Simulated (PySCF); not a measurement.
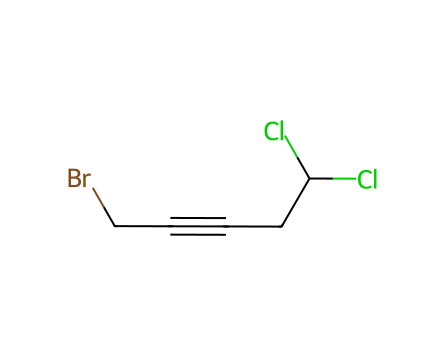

2D structure.

Write the SMILES.

ClC(Cl)CC#CCBr

Give the formula, hydrogens included.

C5H5BrCl2.

An optimisation with GFN2-xTB gave a structure of which point group?

C1. Other conformers may differ.

The parts below concern this one geometry. Atoms keep their numbers from picture to picture. The computed structure is the end point of a GFN2-xTB optimisation. No frequency run is at hand to confirm it as a minimum.

## Geometry

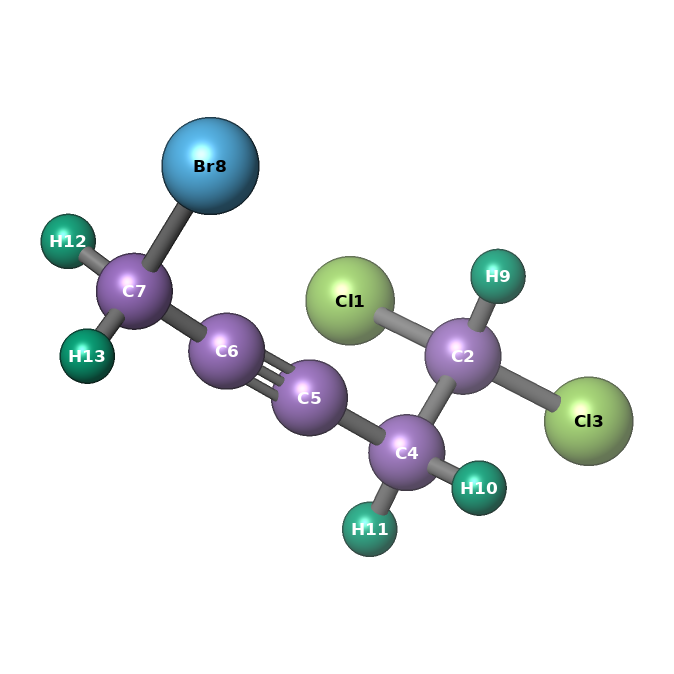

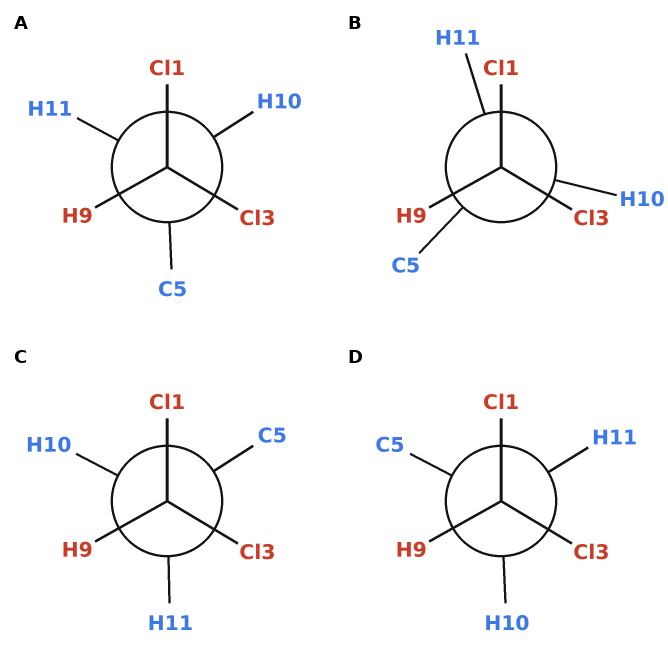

Atoms fade into the background with distance from the viewer. Bonds that would overlap in a projection are set slightly apart. No frequency run is at hand to confirm it as a minimum.

Which Newman projection shows the view along C2–C4, with C2 in front?

D. The torsion angle Cl1–C2–C4–C5 is −63°, synclinal (gauche).

## Dipole moment

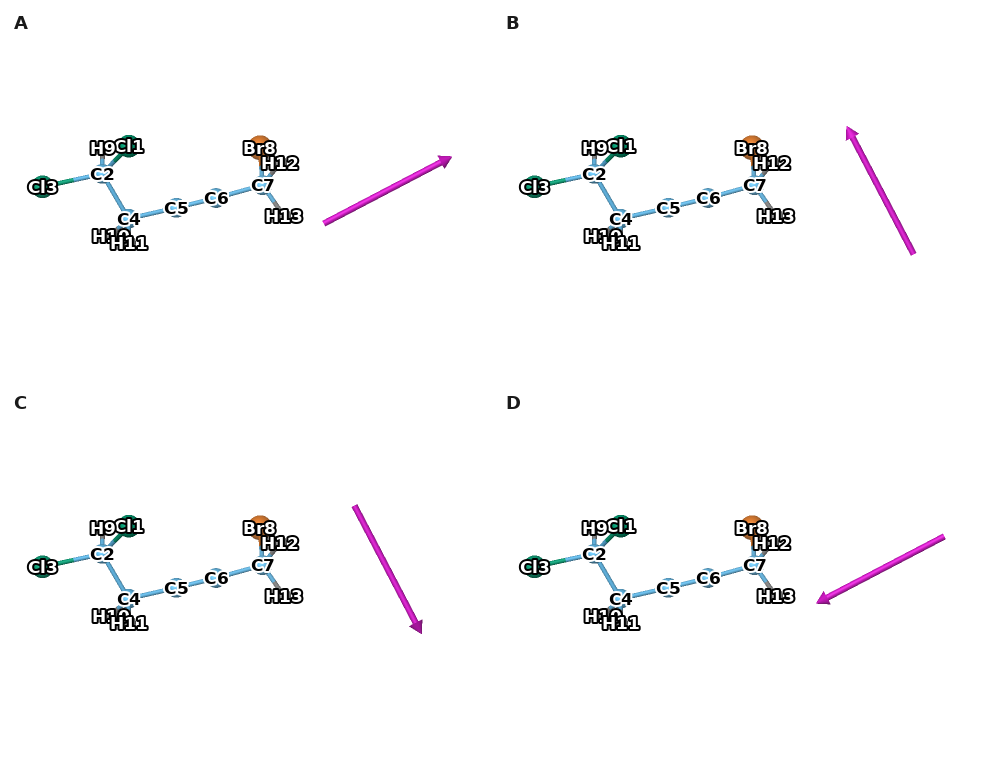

The same molecule four times, each with an arrow. No frequency run is at hand to confirm it as a minimum. Properties computed with CAM-B3LYP/def2-SVPD, gas phase (PySCF 2.14.0).

Which arrow points along the dipole moment, from the negative to the positive end?

C. The dipole moment is 1.71 D; it points from the side of Cl3, H9 to the side of H13 (the outermost atoms at the two ends).

## Excitation

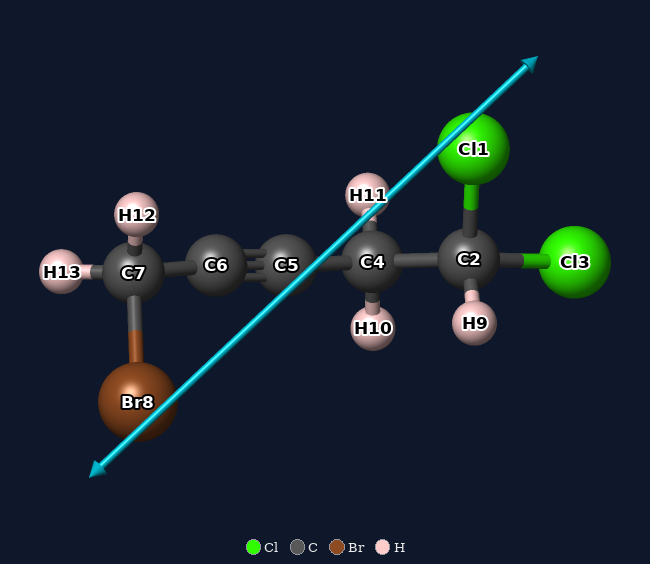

The double arrow shows the direction of the transition dipole to excited singlet state 6 (its length means nothing). No frequency run is at hand to confirm it as a minimum. Method: TDDFT CAM-B3LYP/def2-SVPD, vertical, gas phase, core orbitals frozen in the response (PySCF 2.14.0).

Where does the transition lie, and how strong is it?

6.99 eV (177 nm), oscillator strength 0.025, of mixed character, with the largest part HOMO−1 → LUMO+1 (weight 0.20); transition dipole 0.96 D.

## Polarisability

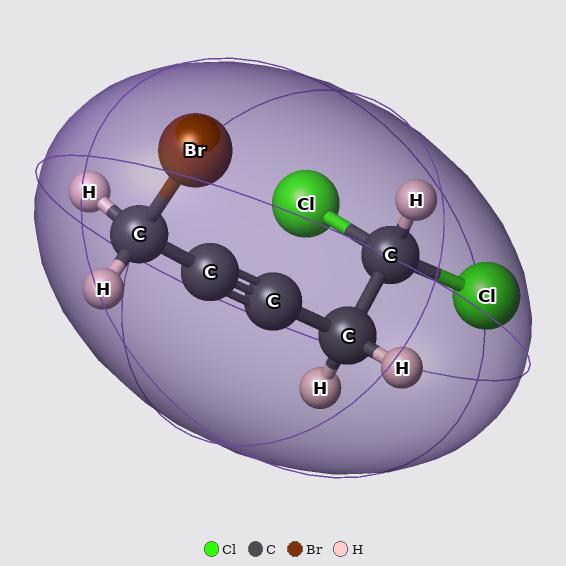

The ellipsoid shows the static dipole polarisability: its half-axes are proportional to the principal values. No frequency run is at hand to confirm it as a minimum. Computed with CAM-B3LYP/def2-SVPD (PySCF 2.14.0).

How large and how anisotropic is the polarisability?

Principal values 88.8, 96.0, 149.2 bohr³; mean 111.3 bohr³ (16.49 Å³); anisotropy 57.2 bohr³, so the longest axis is 1.68 times the shortest.

The geometry is semi-empirical. Around Br such bond lengths and angles can be off by a tenth of an ångström or more and by several degrees, and values that hang on the shape move with them.

Run time: the TDDFT CAM-B3LYP/def2-SVPD run behind this (13 atoms in its input) took 77 s (wall time) on one thread (processor not recorded).
